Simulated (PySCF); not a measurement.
**C₂H₄P (charge −1): calculation of the molecule and its ions**

System: C₂H₄P, charge −1, SMILES C=C[PH-].
Method: EOM-CCSD/pcSseg-1, RHF (PySCF 2.14.0).

The geometry comes from this level: GFN2-xTB.

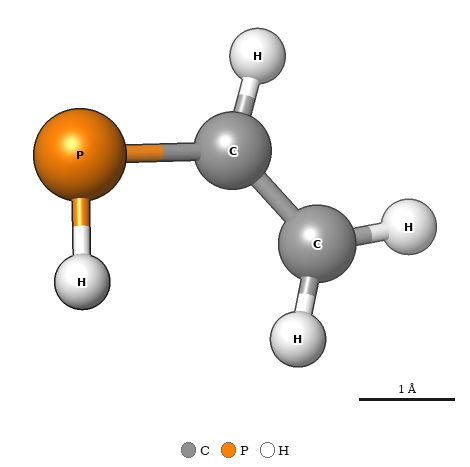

The structure as given in the input (ball-and-stick view, seen at a tilt).

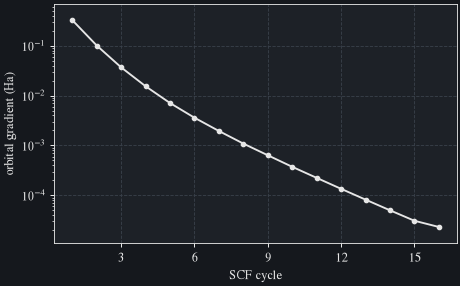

Convergence of the self-consistent field: orbital gradient against the SCF cycle. The residual falls at every step.

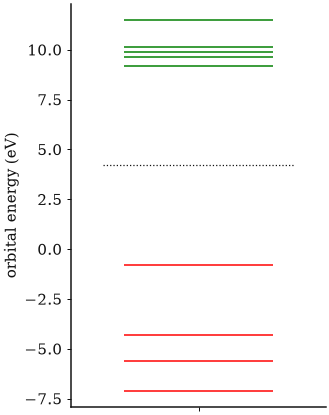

Orbital energies near the frontier (SCF reference); the dotted line parts filled from empty levels, and levels within 0.02 eV of each other stand side by side. Highest filled −0.80 eV, lowest empty 9.21 eV, 10.01 eV apart.

The input and output of the run follow.

## Input (input.py)
```python
# C=C[PH-]
import numpy
from pyscf import gto, scf, cc

system = gto.M(
    atom='input.xyz',
    charge=-1,
    basis='pcsseg-1',
    spin=0,
    verbose=4,
    cart=True,
    max_memory=1860,
)

hf = scf.RHF(system)
hf.DIIS = scf.ADIIS
hf.level_shift = 0.1
hf.kernel()

mycc = cc.CCSD(hf, frozen=7)
mycc.kernel()
energy = mycc.e_tot
print(f'total energy: {energy:.8f} hartree')

e, vec = mycc.eaccsd(nroots=3)
roots = numpy.atleast_1d(e) * 27.211386
print('EOM-EA-CCSD roots (eV)')
for i, w in enumerate(roots, 1):
    print('%3d %10.4f' % (i, w))
```

## File input.xyz
```
7

C      0.004510     0.374330    -0.866450
C     -0.178170     0.368090     0.462820
P      0.064920    -0.929080     1.623580
H      0.353200    -0.497900    -1.398870
H     -0.191740     1.259240    -1.460420
H     -0.528720     1.281210     0.943700
H      0.476000    -1.855900     0.695650
```

Launch command:
```bash
OMP_NUM_THREADS=1 python input.py
```

## Log
```
PySCF version 2.14.0

[INPUT] num. atoms = 7
[INPUT] num. electrons = 32
[INPUT] charge = -1
[INPUT] spin (= nelec alpha-beta = 2S) = 0
[INPUT] symmetry False subgroup None
[INPUT] Mole.unit = angstrom
[INPUT] Cartesian GTO integrals (6d 10f)
[INPUT] Symbol           X                Y                Z      unit          X                Y                Z       unit  Magmom
[INPUT]  1 C      0.004510000000   0.374330000000  -0.866450000000 AA    0.008522664822   0.707381180208  -1.637353200629 Bohr   0.0
[INPUT]  2 C     -0.178170000000   0.368090000000   0.462820000000 AA   -0.336692503614   0.695589289191   0.874603044971 Bohr   0.0
[INPUT]  3 P      0.064920000000  -0.929080000000   1.623580000000 AA    0.122681020007  -1.755706747811   3.068121541321 Bohr   0.0
[INPUT]  4 H      0.353200000000  -0.497900000000  -1.398870000000 AA    0.667451267196  -0.940894637421  -2.643481183870 Bohr   0.0
[INPUT]  5 H     -0.191740000000   1.259240000000  -1.460420000000 AA   -0.362336087124   2.379618725097  -2.759793826837 Bohr   0.0
[INPUT]  6 H     -0.528720000000   1.281210000000   0.943700000000 AA   -0.999135996580   2.421136008054   1.783334543752 Bohr   0.0
[INPUT]  7 H      0.476000000000  -1.855900000000   0.695650000000 AA    0.899509635293  -3.507142714580   1.314587978554 Bohr   0.0

nuclear repulsion = 89.0134308016893
number of shells = 36
number of NR pGTOs = 143
number of NR cGTOs = 81
basis = pcsseg-1
ecp = {}

******** <class 'pyscf.scf.hf.RHF'> ********
method = RHF
initial guess = minao
damping factor = 0
level_shift factor = 0.1
DIIS = <class 'pyscf.scf.diis.ADIIS'>
diis_start_cycle = 1
diis_space = 8
diis_damp = 0
SCF conv_tol = 1e-09
SCF conv_tol_grad = None
SCF max_cycles = 50
direct_scf = True
direct_scf_tol = 1e-13
Set gradient conv threshold to 3.16228e-05
Initial guess from minao.
init E= -418.997307882317
  HOMO = -0.0948342296481393  LUMO = 0.142351083113986  gap/eV = 6.45414
cycle= 1 E= -418.66908384329  delta_E= 0.328  |g|= 0.326  |ddm|= 2.35
  HOMO = 0.00390005744176136  LUMO = 0.428757721410165  gap/eV = 11.56097
cycle= 2 E= -418.711398715856  delta_E= -0.0423  |g|= 0.101  |ddm|= 0.615
  HOMO = -0.030497381765322  LUMO = 0.439438999762187  gap/eV = 12.78762
cycle= 3 E= -418.71548150916  delta_E= -0.00408  |g|= 0.0368  |ddm|= 0.18
  HOMO = -0.0276551138778593  LUMO = 0.437653292542857  gap/eV = 12.66169
cycle= 4 E= -418.716157141135  delta_E= -0.000676  |g|= 0.0154  |ddm|= 0.0822
  HOMO = -0.0287772541213869  LUMO = 0.438655541966559  gap/eV = 12.71949
cycle= 5 E= -418.716301237846  delta_E= -0.000144  |g|= 0.00709  |ddm|= 0.037
  HOMO = -0.0290540582704892  LUMO = 0.438286422120723  gap/eV = 12.71698
cycle= 6 E= -418.716337856048  delta_E= -3.66e-05  |g|= 0.0036  |ddm|= 0.0185
  HOMO = -0.0292029581376028  LUMO = 0.438440874249139  gap/eV = 12.72524
cycle= 7 E= -418.716348420196  delta_E= -1.06e-05  |g|= 0.00195  |ddm|= 0.00933
  HOMO = -0.0293272033002658  LUMO = 0.438365911562679  gap/eV = 12.72658
cycle= 8 E= -418.716351749643  delta_E= -3.33e-06  |g|= 0.00109  |ddm|= 0.00513
  HOMO = -0.0293776925775084  LUMO = 0.43838673216581  gap/eV = 12.72852
cycle= 9 E= -418.716352863316  delta_E= -1.11e-06  |g|= 0.000636  |ddm|= 0.00284
  HOMO = -0.029418235465112  LUMO = 0.438369390108904  gap/eV = 12.72915
cycle= 10 E= -418.71635325113  delta_E= -3.88e-07  |g|= 0.000373  |ddm|= 0.00168
  HOMO = -0.029437111286402  LUMO = 0.438370137004501  gap/eV = 12.72968
cycle= 11 E= -418.716353390029  delta_E= -1.39e-07  |g|= 0.000224  |ddm|= 0.00099
  HOMO = -0.0294501970472645  LUMO = 0.438365131324758  gap/eV = 12.72990
cycle= 12 E= -418.716353440833  delta_E= -5.08e-08  |g|= 0.000135  |ddm|= 0.000608
  HOMO = -0.0294569512874752  LUMO = 0.438363907503739  gap/eV = 12.73005
cycle= 13 E= -418.716353459726  delta_E= -1.89e-08  |g|= 8.2e-05  |ddm|= 0.000372
  HOMO = -0.0294612255430664  LUMO = 0.438362119733621  gap/eV = 12.73012
cycle= 14 E= -418.716353466858  delta_E= -7.13e-09  |g|= 5.01e-05  |ddm|= 0.000233
  HOMO = -0.029463556426311  LUMO = 0.438361287519033  gap/eV = 12.73016
cycle= 15 E= -418.716353469581  delta_E= -2.72e-09  |g|= 3.09e-05  |ddm|= 0.000145
  HOMO = -0.0294643687944074  LUMO = 0.438360866591192  gap/eV = 12.73017
cycle= 16 E= -418.716353470354  delta_E= -7.73e-10  |g|= 2.32e-05  |ddm|= 6.34e-05
  HOMO = -0.0294654563254326  LUMO = 0.338360190942595  gap/eV = 10.00905
Extra cycle  E= -418.716353471017  delta_E= -6.62e-10  |g|= 1.31e-05  |ddm|= 8.24e-05
converged SCF energy = -418.716353471017

******** <class 'pyscf.cc.ccsd.CCSD'> ********
CC2 = 0
CCSD nocc = 9, nmo = 74
frozen orbitals 7
max_cycle = 50
direct = 0
conv_tol = 1e-07
conv_tol_normt = 1e-05
diis_space = 6
diis_start_cycle = 0
diis_start_energy_diff = 1e+09
Init t2, MP2 energy = -419.121364287974  E_corr(MP2) -0.405010816957416
Init E_corr(CCSD) = -0.405010817093437
cycle = 1  E_corr(CCSD) = -0.423779426599563  dE = -0.0187686095  norm(t1,t2) = 0.0629662
cycle = 2  E_corr(CCSD) = -0.43641984475464  dE = -0.0126404182  norm(t1,t2) = 0.021306
cycle = 3  E_corr(CCSD) = -0.438063841620493  dE = -0.00164399687  norm(t1,t2) = 0.0113099
cycle = 4  E_corr(CCSD) = -0.440286695319756  dE = -0.0022228537  norm(t1,t2) = 0.00510399
cycle = 5  E_corr(CCSD) = -0.440260732413539  dE = 2.59629062e-05  norm(t1,t2) = 0.00184135
cycle = 6  E_corr(CCSD) = -0.440091736714105  dE = 0.000168995699  norm(t1,t2) = 0.000703011
cycle = 7  E_corr(CCSD) = -0.440100425809972  dE = -8.68909587e-06  norm(t1,t2) = 0.000330618
cycle = 8  E_corr(CCSD) = -0.440111421596799  dE = -1.09957868e-05  norm(t1,t2) = 0.00011991
cycle = 9  E_corr(CCSD) = -0.44010712365943  dE = 4.29793737e-06  norm(t1,t2) = 5.17703e-05
cycle = 10  E_corr(CCSD) = -0.440108208395076  dE = -1.08473565e-06  norm(t1,t2) = 1.80786e-05
cycle = 11  E_corr(CCSD) = -0.440107978807348  dE = 2.29587728e-07  norm(t1,t2) = 4.46829e-06
cycle = 12  E_corr(CCSD) = -0.440107868793128  dE = 1.1001422e-07  norm(t1,t2) = 1.62867e-06
cycle = 13  E_corr(CCSD) = -0.440107826705497  dE = 4.20876306e-08  norm(t1,t2) = 6.7422e-07
CCSD converged
E(CCSD) = -419.156461297722  E_corr = -0.4401078267054972
total energy: -419.15646130 hartree

******** <class 'pyscf.cc.eom_rccsd.EOMEA'> ********
max_space = 20
max_cycle = 50
conv_tol = 1e-07
partition = None
EOM-CCSD root 0 E = 0.3096263323993076  qpwt = 0.977204  conv = True
EOM-CCSD root 1 E = 0.3151605437782536  qpwt = 0.961323  conv = True
EOM-CCSD root 2 E = 0.334094784871953  qpwt = 0.976591  conv = True
EOM-EA-CCSD roots (eV)
  1     8.4254
  2     8.5760
  3     9.0912
```

## Summary

| quantity | value |
| --- | --- |
| outcome | converged |
| total energy | −419.156461 hartree |
| SCF energy | −418.716353 hartree |
| correlation energy | −0.440108 hartree |
| basis functions | 81 |
| T1 diagnostic | 0.016 |
| HOMO of the SCF reference | −0.80 eV |
| LUMO of the SCF reference | 9.21 eV |
| hardware | 1 thread of Arm Neoverse V1, 24 GiB of memory available, shared host |
| wall time | 21 s |
| peak memory | 0.59 GiB |

## Notes

Settings noted for this run: tied set to false; cart set to true; solver set to ADIIS (from DIIS); shift set to 0.1.
